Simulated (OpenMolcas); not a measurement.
# GeH₃: single-point calculation

- system: GeH₃, multiplicity 2, SMILES [GeH3]
- method: CASPT2/STO-3G (OpenMolcas 26.06)

The geometry comes from this level: PBE0-D4/def2-TZVP.

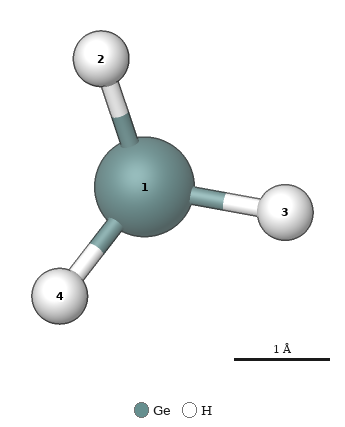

*The structure (ball-and-stick view, seen on its broad side; atoms are numbered from 1 in the order of the input). Sticks mark near contacts.*

### The input
```
&GATEWAY
Coord = geom.xyz
Basis = STO-3G
Group = NoSym
RICD
&SEWARD
&RASSCF
FileOrb = $CurrDir/step2.RasOrb
Spin = 2
Nactel = 9 0 0
Inactive = 13
Ras2 = 8
OrbListing = Nothing
&CASPT2
IPEA = 0
Imaginary = 0.2
Convergence = 0.0001
```

### File geom.xyz
```
4

Ge     0.214600    -0.125900    -0.249400
H      1.055000     0.109600     1.018300
H     -0.882800    -1.175900    -0.000100
H     -0.386800     1.192200    -0.768800
```

Run as:
```bash
export MOLCAS_MEM=1860
pymolcas step12.input > step12.log
```

### Output
```
--- Start Module: gateway ---

                                              &GATEWAY

                       available to each process: 1.9 GB of memory, 1 thread

++    Symmetry information:
      ---------------------

                    Character Table for C1

                             E
                    a        1  x, y, xy, Rz, z, xz, Ry, yz, Rx, I
--

++    Basis set information:
      ----------------------

      Basis set label: GE.STO-3G.........

      Electronic valence basis set:
      ------------------
      Associated Effective Charge  32.000000 au
      Associated Actual Charge     32.000000 au
      Nuclear Model: Point charge

      Shell  nPrim  nBasis  Cartesian Spherical Contaminant
         s      12       4        X
         p       9       3        X
         d       3       1                 X

      Basis set label: H.STO-3G.........

      Electronic valence basis set:
      ------------------
      Associated Effective Charge   1.000000 au
      Associated Actual Charge      1.000000 au
      Nuclear Model: Point charge

      Shell  nPrim  nBasis  Cartesian Spherical Contaminant
         s       3       1        X
--

++    Molecular structure info:
      -------------------------

                    ************************************************
                    **** Cartesian Coordinates / bohr, angstrom ****
                    ************************************************

     Center  Label                x              y              z                     x              y              z
        1      GE1              0.405535      -0.237917      -0.471298              0.214600      -0.125900      -0.249400
        2      H2               1.993661       0.207114       1.924308              1.055000       0.109600       1.018300
        3      H3              -1.668250      -2.222129      -0.000189             -0.882800      -1.175900      -0.000100
        4      H4              -0.730946       2.252931      -1.452821             -0.386800       1.192200      -0.768800

                    ***************************************
                    *    InterNuclear Distances / bohr    *
                    ***************************************

               1 GE1           2 H2            3 H3            4 H4
    1 GE1      0.000000
    2 H2       2.908457        0.000000
    3 H3       2.908544        4.797343        0.000000
    4 H4       2.908488        4.797276        4.797379        0.000000

                    *******************************************
                    *    InterNuclear Distances / angstrom    *
                    *******************************************

               1 GE1           2 H2            3 H3            4 H4
    1 GE1      0.000000
    2 H2       1.539089        0.000000
    3 H3       1.539135        2.538645        0.000000
    4 H4       1.539106        2.538609        2.538664        0.000000

                    **************************************
                    *    Valence Bond Angles / degree    *
                    **************************************
                          Atom centers                 Phi
                      2 H2       1 GE1      3 H3       111.12
                      2 H2       1 GE1      4 H4       111.12
                      3 H3       1 GE1      4 H4       111.12
--

            Nuclear Potential Energy             33.63209284 au

--- Stop Module: gateway /rc=_RC_ALL_IS_WELL_ ---

--- Start Module: seward ---

                                              &SEWARD

                       available to each process: 1.9 GB of memory, 1 thread

               SEWARD will generate:
                  Multipole Moment integrals up to order  2
                  Kinetic Energy integrals
                  Nuclear Attraction integrals (point charge)
                  One-Electron Hamiltonian integrals
                  Velocity integrals
                  Orbital angular momentum around (  0.3843  -0.2255  -0.4466 )
                  Velocity quadrupole around (  0.3843  -0.2255  -0.4466 )
                  RI decomposed two-electron repulsion integrals stored Cholesky style
                   - acCD auxiliary basis
                   - CD Threshold:   1.00E-04

                   Integrals are discarded if absolute value <: 1.00E-14
                   Integral cutoff threshold is set to       <: 1.00E-16

            Nuclear Potential Energy             33.63209284 au

      Basis set specifications :
      Symmetry species         a
      Basis functions           21

--- Stop Module: seward /rc=_RC_ALL_IS_WELL_ ---

--- Start Module: rasscf ---

                                              &RASSCF

                       available to each process: 1.9 GB of memory, 1 thread

      Header of the ONEINT file:
      --------------------------

      OrdInt status: non-squared

      Cartesian coordinates in angstrom:
      -----------------------------------------------------
      No.  Label        X            Y            Z
      -----------------------------------------------------
       1   GE1        0.21460000  -0.12590000  -0.24940000
       2   H2         1.05500000   0.10960000   1.01830000
       3   H3        -0.88280000  -1.17590000  -0.00010000
       4   H4        -0.38680000   1.19220000  -0.76880000
      -----------------------------------------------------
      Nuclear repulsion energy =   33.63209284

++    Wave function specifications:
      -----------------------------

      Number of closed shell electrons          26
      Number of electrons in active shells       9
      Max number of holes in RAS1 space          0
      Max nr of electrons in RAS3 space          0
      Number of inactive orbitals               13
      Number of active orbitals                  8
      Number of secondary orbitals               0
      Spin quantum number                      0.5
      State symmetry                             1
--

++    Orbital specifications:
      -----------------------

      Symmetry species                           1
                                                 a
      Frozen orbitals                            0
      Inactive orbitals                         13
      Active orbitals                            8
      RAS1 orbitals                              0
      RAS2 orbitals                              8
      RAS3 orbitals                              0
      Secondary orbitals                         0
      Deleted orbitals                           0
      Number of basis functions                 21
--

++    CI expansion specifications:
      ----------------------------

      Number of CSFs                          2352
      Number of determinants                  3920
      Number of root(s) required                 1
      Root chosen for geometry opt.              1
      CI root used                               1

      highest root included in the CI            1
      max. size of the explicit Hamiltonian    200
--

++    Optimization specifications:
      ----------------------------

      RASSCF algorithm: LK RI/DF
      Maximum number of macro iterations       200
      Maximum number of SX iterations          100
      Threshold for RASSCF energy            1.000E-08
      Threshold for max MO rotation          1.000E-01
      Threshold for max BLB element          1.000E-04
      Level shift parameter                  5.000E-01
      Make Quasi-Newton update
--

      The MO-coefficients are taken from the file:
      step2.RasOrb
      Title: RASSCF average (pseudo-natural) orbitals

      Total molecular charge    0.00

      ************************************************************************************************************************
      *                                            Wave function control section                                             *
      ************************************************************************************************************************

                                         RASSCF iterations: Energy and convergence statistics
                                         ----------------------------------------------------

          iter iter root      energy       change     param      element    value   shift minimum  type update hh:mm:ss
 Nr of preliminary CI iterations:   4
      Total energies have been shifted. Add                -2000.00 au
        1   1    4    1   -53.49217152    0.00E+00   1.31E-04    9  18 1  1.02E-05   0.00   0.00    SX    NO    0:00:00
        2   1    3    1   -53.49217152   -5.03E-10  -5.07E-05   12  21 1 -2.42E-06   0.00   0.00    SX    NO    0:00:00
        3   1    3    1   -53.49217152   -6.28E-11   2.15E-05   12  21 1 -1.32E-06   0.00   0.00    SX    NO    0:00:00
        4   5    4    1   -53.49217237   -8.43E-07* -9.92E-05    9  18 1 -8.02E-06   0.00   0.00    SX    NO    0:00:00
        5   1    3    1   -53.49217237   -4.42E-10  -5.08E-05   12  21 1  1.76E-06   0.00   1.41    QN   YES    0:00:00
      Convergence after  5 iterations
        6   1    3    1   -53.49217237   -6.23E-11  -5.08E-05   13  20 1 -1.38E-06   0.00   1.41    QN   YES    0:00:00

      ************************************************************************************************************************
                                                      Wave function printout:
                       occupation of active orbitals, and spin coupling of open shells (u,d: Spin up or down)
      ************************************************************************************************************************

      Note: transformation to natural orbitals
      has been made, which may change the order of the CSFs.

      printout of CI-coefficients larger than  0.05 for root  1
      energy=   -2053.492172
      conf/sym  11111111     Coeff  Weight
             1  2222u000   0.97734 0.95520
            70  2220u200   0.06536 0.00427
           123  2u2duu0d   0.05622 0.00316
           155  2202u020   0.06518 0.00425
           184  2ud2u0ud   0.05606 0.00314

      Natural orbitals and occupation numbers for root  1
      sym 1:   1.999529   1.981857   1.967215   1.967211   0.999829   0.025628   0.025268   0.033462

      ************************************************************************************************************************
      *                                                    Final results                                                     *
      ************************************************************************************************************************

++    Final optimization conditions:
      ------------------------------

      Average CI energy                           -2053.49217237
      RASSCF energy for state  1                  -2053.49217237
      Super-CI energy                                -0.00000000
      RASSCF energy change                            0.00000000
      Max change in MO coefficients              -4.074E-05
      Max non-diagonal density matrix element    -5.079E-05
      Maximum BLB matrix element                 -1.380E-06
      (orbital pair  13,  20 in symmetry   1)
      Norm of electronic gradient            1.720E-06
--

      Final state energy(ies):
      ------------------------

::    RASSCF root number  1 Total energy:  -2053.49217237
      Von Neumann Entropy (Root   1) =  0.81928

      Mulliken population analysis for root number:  1
      -----------------------------------------------

++    Molecular charges:
      ------------------

      Mulliken charges per centre
      ---------------------------

                GE1     H2      H3      H4
      Total   31.6664  1.1111  1.1113  1.1111

      N-E      0.3336 -0.1111 -0.1113 -0.1111

      Total electronic charge=   35.000000

      Total            charge=   -0.000000
--

      Expectation values of various properties for root number:  1
      -----------------------------------------------------------

++    Molecular properties:
      ---------------------

      Charge (e):
                      =   -0.0000
      Dipole Moment (debye):
      Origin of the operator (angstrom)=    0.2034   -0.1193   -0.2363
                   X=  2.2985E-01               Y= -1.3379E-01               Z= -2.6648E-01           Total=  3.7649E-01
      Quadrupole Moment (debye*angstrom):
      Origin of the operator (angstrom)=    0.2034   -0.1193   -0.2363
                  XX= -1.7759E+01              XY= -2.5461E-01              XZ= -4.9936E-01              YY= -1.8042E+01
                  YZ=  2.9347E-01              ZZ= -1.7606E+01
      In traceless form (debye*angstrom)
                  XX=  6.4774E-02              XY= -3.8191E-01              XZ= -7.4905E-01              YY= -3.5884E-01
                  YZ=  4.4021E-01              ZZ=  2.9407E-01
--

      Mulliken spin population analysis for root number:  1
      ---------------------------------------------------

++    Molecular charges:
      ------------------

      Mulliken spin population per centre
      ---------------------------

                GE1     H2      H3      H4
      Total    1.0460 -0.0153 -0.0154 -0.0153

      Total electronic spin=    1.000000
--

      Average orbitals are written to the RASORB file
      Natural orbitals for root   1 are written to the RASORB.1 file
      Spin density orbitals for root   1 are written to the SPDORB.1 file

--- Stop Module: rasscf /rc=_RC_ALL_IS_WELL_ ---

--- Start Module: caspt2 ---

                                              &CASPT2

                       available to each process: 1.9 GB of memory, 1 thread

++    Wave function specifications:
      -----------------------------

      Number of closed shell electrons           0
      Number of electrons in active shells       9
      Max number of holes in RAS1 space          0
      Max number of electrons in RAS3 space      0
      Number of inactive orbitals                0
      Number of active orbitals                  8
      Number of secondary orbitals               0
      Spin quantum number                      0.5
      State symmetry                             1
      Number of CSFs                          2352
      Number of CASSCF root(s) available         1
      CASPT2 state passed to geometry opt.       1
      A file JOBMIX will be created
      This is a CASSCF or RASSCF reference function
--

++    Orbital specifications:
      -----------------------

      Symmetry species                           1
                                                 a
      Frozen orbitals                           13
      Inactive orbitals                          0
      Active orbitals                            8
      Secondary orbitals                         0
      Deleted orbitals                           0
      Number of basis functions                 21
--

++    CASPT2 specifications:
      ----------------------

      Type of calculation                        SS-CASPT2
      Fock operator                              state-specific
      IPEA shift                                 0.00
      Real shift                                 0.00
      Imaginary shift                            0.20
      The input orbitals will be transformed to quasi-canonical
--

--------------------------------------------------------------------------------
 Estimated memory requirements:
  POLY3 :                   517190
  RHS:                      250256
  SIGMA :                   250000
  PRPCTL:                        0
 Available workspace:    232474503

++ CASPT2 computation for group   1

********************************************************************************
 Multi-State initialization phase begins for group   1
--------------------------------------------------------------------------------
********************************************************************************
 Compute H0 matrices for state    1
--------------------------------------------------------------------------------
--------------------------------------------------------------------------------
 H0 matrices have been computed.

********************************************************************************
  CASPT2 EQUATION SOLUTION
--------------------------------------------------------------------------------

  Total nr of CASPT2 parameters:
   Before reduction:           0
   After  reduction:           0

 Variance of |WF0>:       0.0000000000
-----------------------------------------------------------------------------------------------------------------------------

  FINAL CASPT2 RESULT:

      Reference energy:       -2053.4921723659
      E2 (Non-variational):       0.0000000000
      Shift correction:           0.0000000000
      E2 (Variational):           0.0000000000
      Total energy:           -2053.4921723659
      Residual norm:              0.0000000000
      Reference weight:           1.00000

      Contributions to the CASPT2 correlation energy
      Active & Virtual Only:          0.0000000000
      One Inactive Excited:           0.0000000000
      Two Inactive Excited:           0.0000000000

++ Denominators, etc.
--------------------------------------------------------------------------------------------------------------
 Report on small energy denominators, large coefficients, and large energy contributions.
CASE  SYMM ACTIVE-MIX  NON-ACTIVE INDICES          DENOMINATOR     RHS VALUE       COEFFICIENT     CONTRIBUTION
--

   (Skipping property calculation,
    use PROP keyword to activate)
--

  Total CASPT2 energies:
::    CASPT2 Root  1     Total energy:  -2053.49217237

  A NEW JOBIPH FILE NAMED 'JOBMIX' IS PREPARED.
********************************************************************************
--- Stop Module: caspt2 /rc=_RC_ALL_IS_WELL_ ---

.##################.
.# Happy landing! #.
.##################.

    Timing: Wall=1.81 User=1.49 System=0.32
```

### Key numbers

- outcome: converged
- total energy: −2053.492172 hartree
- CASSCF energy: −2053.492172 hartree
- basis functions: 21
- hardware: 1 thread of Arm Neoverse V1, 24 GiB of memory available, shared host
- wall time: 2 s
- peak memory: 0.083 GiB

### Remarks

Settings noted for this run: pconv set to 0.0001 (from default).
